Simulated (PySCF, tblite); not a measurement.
**C4H13B2NO2: geometry, infrared bands and NMR shifts**

Wanted: the infrared bands and NMR shifts of C4H13B2NO2 (`[BH3-][N@+]1(C)CC[C@@H]1B(O)O`), by calculation.

Computed with tblite 0.8.0 and PySCF 2.14.0, with density-fitted response routines of our own, on a single molecule in the gas phase. Atoms count from 0, in the outputs and in this text.

## Step 1: The molecule as given

22 atoms, charge 0, multiplicity 1; geometry from: force field or distance geometry start.

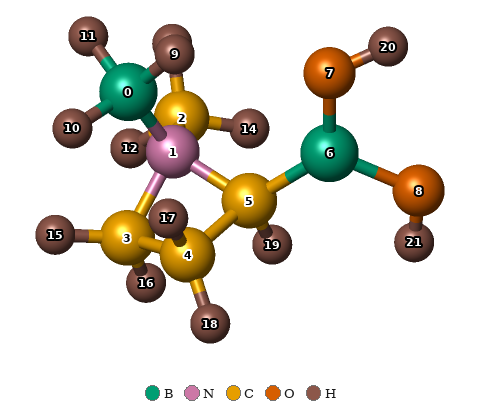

The starting geometry (boron teal, nitrogen pink, carbon amber, oxygen orange, hydrogen brown), atoms numbered; sticks join atoms by distance.

## Step 2: Geometry optimisation with GFN2-xTB

What the job is given:

```
{"job": {"kind": "relax", "xc": "GFN2-xTB", "basis": "xTB"}, "charge": 0, "multiplicity": 1}
B     -1.331600     0.920200     0.707000
N     -0.707400    -0.172900    -0.114000
C     -1.224000    -0.366600    -1.443000
C     -0.732700    -1.382300     0.715000
C      0.526500    -0.806400     1.368500
C      0.710200    -0.332400    -0.061000
B      1.653200     0.867200    -0.328100
O      1.414400     2.273200    -0.078800
O      2.944000     0.559300    -0.983300
H     -0.734700     1.915200     0.795900
H     -1.618000     0.583600     1.824800
H     -2.390200     1.180000     0.184700
H     -1.900500    -1.241000    -1.457800
H     -1.794500     0.557700    -1.737800
H     -0.400000    -0.442400    -2.157000
H     -1.601000    -1.472700     1.400300
H     -0.476600    -2.294300     0.132900
H      0.336800     0.026200     2.049800
H      1.283500    -1.539400     1.666700
H      1.013700    -1.216100    -0.674700
H      2.001100     2.806400    -0.632600
H      3.017400    -0.403400    -1.178300
```

The run is started by

```
$ OMP_NUM_THREADS=1 python probes_run.py task.json out
```

The driver reads the jobs from task.json and runs them one after another.

The program printed:

```text
step      E/eV     max force
  0    -781.62622    4.357
  1    -782.39027    1.635
  2    -782.61501    1.165
  3    -782.69986    0.956
  4    -782.83371    0.486
  5    -782.86462    0.526
  6    -782.89503    0.317
  7    -782.91869    0.346
  8    -782.93764    0.316
  9    -782.95190    0.265
 10    -782.96217    0.213
 11    -782.97013    0.215
 12    -782.97764    0.248
 13    -782.98610    0.222
 14    -782.99508    0.246
 15    -783.00333    0.216
 16    -783.01062    0.186
 17    -783.01744    0.191
 18    -783.02430    0.240
 19    -783.03166    0.219
 20    -783.03964    0.203
 21    -783.04796    0.183
 22    -783.05625    0.190
 23    -783.06480    0.200
 24    -783.07453    0.230
 25    -783.08603    0.261
 26    -783.09979    0.306
 27    -783.11506    0.324
 28    -783.13134    0.297
 29    -783.15077    0.339
 30    -783.17524    0.341
 31    -783.19087    0.603
 32    -783.21266    0.478
 33    -783.23348    0.242
 34    -783.25124    0.273
 35    -783.26448    0.265
 36    -783.28422    0.357
 37    -783.30552    0.351
 38    -783.31320    0.516
 39    -783.33381    0.221
 40    -783.34466    0.180
 41    -783.35771    0.194
 42    -783.36478    0.167
 43    -783.37457    0.216
 44    -783.38174    0.208
 45    -783.38927    0.188
 46    -783.39505    0.165
 47    -783.40022    0.188
 48    -783.40481    0.163
 49    -783.40830    0.099
 50    -783.41066    0.089
 51    -783.41177    0.079
 52    -783.41333    0.064
 53    -783.41413    0.070
 54    -783.41470    0.060
 55    -783.41515    0.058
 56    -783.41576    0.051
 57    -783.41645    0.052
 58    -783.41711    0.069
 59    -783.41767    0.071
 60    -783.41822    0.061
 61    -783.41887    0.050
 62    -783.41961    0.057
 63    -783.42034    0.066
 64    -783.42098    0.064
 65    -783.42152    0.041
 66    -783.42197    0.040
 67    -783.42238    0.049
 68    -783.42276    0.053
 69    -783.42313    0.043
 70    -783.42349    0.044
 71    -783.42387    0.044
 72    -783.42428    0.043
 73    -783.42469    0.049
 74    -783.42507    0.045
 75    -783.42539    0.039
 76    -783.42569    0.035
 77    -783.42604    0.037
 78    -783.42644    0.047
 79    -783.42687    0.049
 80    -783.42729    0.053
 81    -783.42770    0.054
 82    -783.42815    0.055
 83    -783.42864    0.061
 84    -783.42915    0.053
 85    -783.42971    0.058
 86    -783.43044    0.074
 87    -783.43154    0.078
 88    -783.43316    0.103
 89    -783.43502    0.090
 90    -783.43661    0.086
 91    -783.43735    0.159
 92    -783.43918    0.102
 93    -783.44092    0.110
 94    -783.44712    0.156
 95    -783.45180    0.358
 96    -783.45777    0.203
 97    -783.46568    0.189
 98    -783.47332    0.417
 99    -783.47565    0.323
100    -783.48526    0.343
101    -783.49008    0.570
102    -783.49928    0.276
103    -783.50614    0.202
104    -783.51258    0.618
105    -783.51819    0.328
106    -783.52456    0.150
107    -783.53520    0.615
108    -783.54797    0.275
109    -783.56113    0.348
110    -783.56623    0.395
111    -783.57274    0.377
112    -783.58155    0.244
113    -783.59233    0.211
114    -783.60102    0.220
115    -783.61068    0.270
116    -783.61300    0.837
117    -783.63167    0.205
118    -783.64401    0.199
119    -783.66059    0.283
120    -783.66740    0.163
121    -783.67454    0.257
122    -783.68031    0.231
123    -783.68606    0.263
124    -783.69399    0.229
125    -783.69977    0.275
126    -783.70730    0.193
127    -783.71166    0.118
128    -783.71602    0.193
129    -783.72052    0.203
130    -783.72377    0.175
131    -783.72612    0.120
132    -783.72769    0.096
133    -783.72950    0.081
134    -783.73054    0.144
135    -783.73141    0.075
136    -783.73215    0.054
137    -783.73284    0.057
138    -783.73360    0.077
139    -783.73454    0.079
140    -783.73563    0.085
141    -783.73706    0.100
142    -783.73910    0.131
143    -783.74187    0.144
144    -783.74547    0.152
145    -783.74811    0.259
146    -783.75271    0.166
147    -783.75608    0.115
148    -783.76007    0.195
149    -783.76236    0.153
150    -783.76463    0.128
151    -783.76666    0.135
152    -783.76714    0.138
153    -783.76908    0.096
154    -783.77101    0.144
155    -783.77326    0.150
156    -783.77570    0.139
157    -783.77812    0.138
158    -783.78067    0.120
159    -783.78313    0.181
160    -783.78582    0.133
161    -783.78875    0.196
162    -783.79320    0.118
163    -783.79830    0.141
164    -783.80290    0.243
165    -783.80857    0.189
166    -783.80578    0.608
167    -783.81607    0.157
168    -783.81872    0.095
169    -783.82314    0.187
170    -783.82516    0.159
171    -783.82736    0.150
172    -783.82872    0.132
173    -783.83022    0.113
174    -783.83198    0.125
175    -783.83399    0.129
176    -783.83569    0.145
177    -783.83674    0.117
178    -783.83828    0.078
179    -783.83912    0.073
180    -783.84034    0.065
181    -783.84145    0.066
182    -783.84246    0.067
183    -783.84315    0.053
184    -783.84360    0.061
185    -783.84393    0.042
186    -783.84423    0.042
187    -783.84448    0.055
188    -783.84467    0.050
189    -783.84489    0.033
190    -783.84507    0.034
191    -783.84531    0.036
192    -783.84562    0.042
193    -783.84602    0.049
194    -783.84639    0.047
195    -783.84669    0.043
196    -783.84691    0.037
197    -783.84709    0.035
198    -783.84727    0.032
199    -783.84744    0.046
200    -783.84765    0.040
201    -783.84792    0.045
202    -783.84817    0.045
203    -783.84833    0.037
204    -783.84851    0.028
205    -783.84870    0.030
206    -783.84892    0.030
207    -783.84912    0.033
208    -783.84927    0.033
209    -783.84942    0.030
210    -783.84961    0.026
211    -783.84988    0.026
212    -783.85003    0.021
213    -783.85014    0.018
214    -783.85022    0.023
215    -783.85032    0.029
216    -783.85040    0.024
217    -783.85046    0.016
218    -783.85050    0.013
219    -783.85054    0.012
220    -783.85058    0.015
221    -783.85063    0.015
222    -783.85067    0.016
223    -783.85071    0.021
224    -783.85076    0.025
225    -783.85081    0.021
226    -783.85086    0.014
227    -783.85090    0.013
228    -783.85094    0.014
229    -783.85098    0.012
230    -783.85101    0.015
231    -783.85104    0.011
232    -783.85105    0.009
```

It took 2.9 s on 1 thread of Arm Neoverse N1, shared host; peak memory 0.18 GiB.

The steps of the relaxation: (not every step is listed)

```csv
step,energy from step 0 (eV),largest force (eV/Å)
0,0.0000,4.3571
1,-0.7640,1.6352
2,-0.9888,1.1653
3,-1.0736,0.9561
4,-1.2075,0.4855
5,-1.2384,0.5260
6,-1.2688,0.3169
7,-1.2925,0.3462
8,-1.3114,0.3161
29,-1.5245,0.3393
50,-1.7844,0.0890
71,-1.7976,0.0439
92,-1.8130,0.1024
113,-1.9661,0.2106
134,-2.1043,0.1443
155,-2.1470,0.1500
176,-2.2095,0.1451
197,-2.2209,0.0353
218,-2.2243,0.0133
227,-2.2247,0.0125
228,-2.2247,0.0136
229,-2.2248,0.0117
230,-2.2248,0.0149
231,-2.2248,0.0110
232,-2.2248,0.0088
```

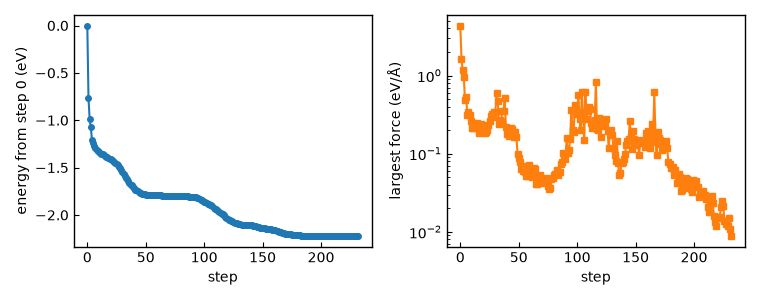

Energy and largest force along the relaxation.

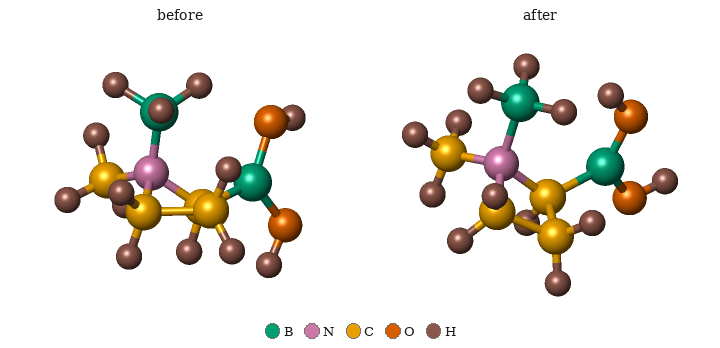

The geometry before (left) and after (right).

Distances of close pairs at the start and the end, largest changes first:

```
  bond  before (Å)  after (Å)  change (Å)
 B6–O8       1.480      1.338      -0.142
 B0–N1       1.503      1.630      +0.127
 B6–O7       1.448      1.355      -0.093
 N1–C5       1.428      1.497      +0.069
 C5–B6       1.549      1.615      +0.065
C2–H13       1.125      1.088      -0.037
 B0–H9       1.164      1.196      +0.032
 C4–C5       1.517      1.542      +0.025
```

The end geometry stands in the next job.

## Step 3: Vibrational analysis with GFN2-xTB

What the job is given:

```
{"job": {"kind": "ir", "xc": "GFN2-xTB", "basis": "xTB"}, "charge": 0, "multiplicity": 1}
B     -1.174513     0.903881     1.012238
N     -0.715678    -0.237419    -0.057204
C     -1.640308    -0.233440    -1.175697
C     -0.546931    -1.543127     0.616076
C      0.969540    -1.378039     0.572099
C      0.723538    -0.265556    -0.466996
B      1.681645     1.033584    -0.437167
O      2.741835     0.938984    -1.275382
O      1.555413     2.117168     0.338179
H     -1.214871     1.946952     0.428930
H     -0.388630     0.888700     1.914622
H     -2.259085     0.572361     1.384149
H     -2.656125    -0.349672    -0.803551
H     -1.568171     0.721360    -1.692516
H     -1.414079    -1.041325    -1.878050
H     -1.018874    -1.581375     1.595025
H     -0.906259    -2.367827    -0.003672
H      1.379972    -0.999599     1.504386
H      1.551655    -2.231704     0.236543
H      0.786777    -0.702383    -1.470595
H      3.339213     1.687296    -1.229034
H      0.763527     2.140565     0.886768
```

The program printed:

```text
mode    cm-1     km/mol
  1      24.9      4.08
  2      91.6      3.36
  3     165.5      1.49
  4     219.0      2.32
  5     230.0      5.78
  6     259.7     20.38
  7     305.3      0.74
  8     331.4      5.60
  9     358.7      0.38
 10     399.5      5.50
 11     427.3     10.06
 12     515.8     11.37
 13     554.3      5.93
 14     605.0      1.93
 15     629.5     59.06
 16     638.4     30.21
 17     673.9    264.47
 18     781.0     21.24
 19     840.5     13.61
 20     896.1     27.57
 21     901.2     28.35
 22     954.3     62.78
 23     974.5    114.67
 24     990.7     36.59
 25     995.9    145.61
 26    1010.9     12.80
 27    1040.7      2.73
 28    1075.8      4.86
 29    1102.7      2.75
 30    1155.5    117.59
 31    1165.6     55.21
 32    1181.1     32.97
 33    1199.0     43.88
 34    1208.9      7.86
 35    1219.2     80.35
 36    1233.5    132.27
 37    1264.3     10.06
 38    1273.1     26.21
 39    1291.9     59.31
 40    1297.1     71.08
 41    1320.4    149.77
 42    1342.4    383.39
 43    1409.2      2.86
 44    1459.4      1.42
 45    1471.0      2.12
 46    1477.3      1.41
 47    1484.3     12.03
 48    2395.0    315.85
 49    2407.4    287.16
 50    2449.7    165.30
 51    2916.5     40.18
 52    2949.7     40.68
 53    2958.8     48.19
 54    3021.2     14.59
 55    3030.8     34.99
 56    3033.2     17.48
 57    3037.1      2.76
 58    3038.2     38.76
 59    3479.1    268.16
 60    3608.6     18.98
```

Run time: 1.4 s. Hardware: 1 thread of Arm Neoverse N1, shared host; peak memory 0.18 GiB.

The strongest bands and the atoms that carry them (share of the mass-weighted mode):

```
cm⁻¹  km/mol                        atoms
 674   264.5                     H21 64 %
 996   145.6           H21 34 %, H18 11 %
1320   149.8   B6 22 %, H19 21 %, C5 21 %
1342   383.4   B6 54 %, H19 21 %, O8 11 %
2395   315.9                     H10 79 %
2407   287.2            H9 72 %, H11 17 %
2450   165.3  H11 71 %, H9 15 %, H10 11 %
3479   268.2                     H21 94 %
```

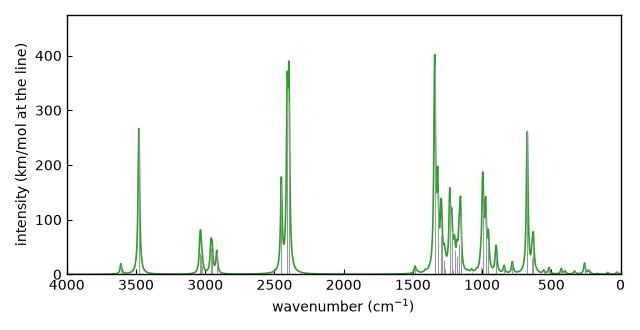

The infrared spectrum from these modes, unscaled. Lines are broadened to a width of 14 cm⁻¹ (Lorentzian).

[end of part 1 of 2]
